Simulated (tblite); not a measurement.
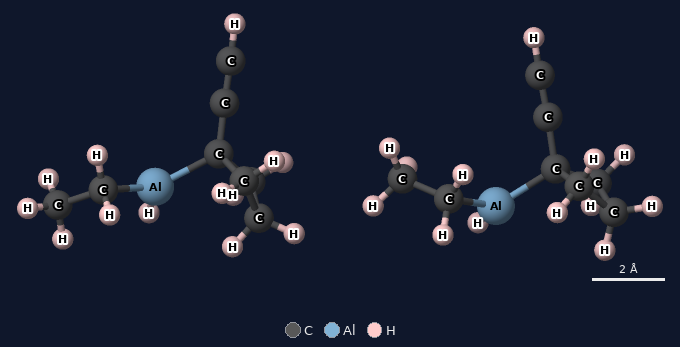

Two geometries of C₈H₁₃Al, drawn at one scale. One is the start of a relaxation, the other its converged end. Style: ball-and-stick. Shown at a tilt.

Theory: GFN2-xTB geometry optimisation, gas phase (tblite). 

Which of the two is the end point?

Answer. The left one is the relaxed one. An H atom moves most after the best rigid fit: 1.81 Å. By element the largest moves are H 1.81 Å, C 0.95 Å, Al 0.58 Å. Among the contacts that change: C–C 1.491 → 1.554 Å, Al–H 1.601 → 1.553 Å, C–C 1.516 → 1.557 Å, C–H 1.132 → 1.091 Å. Among the angles between lasting bonds that change: Al–C–C 116.5° → 102.3°, C–Al–C 114.5° → 126.5°, C–C–Al 113.8° → 123.7°. Among other motions, torsion angles change about C–C by about 55°, Al–C by about 30°. The energy falls by 76.8 kJ/mol in 205 geometry steps.

Timing: the GFN2-xTB geometry optimisation behind this (22 atoms in its input) took 3.4 s of wall time on one thread of Arm Neoverse N1, with a peak memory of 0.18 GiB. The host was shared, so the time is rough.
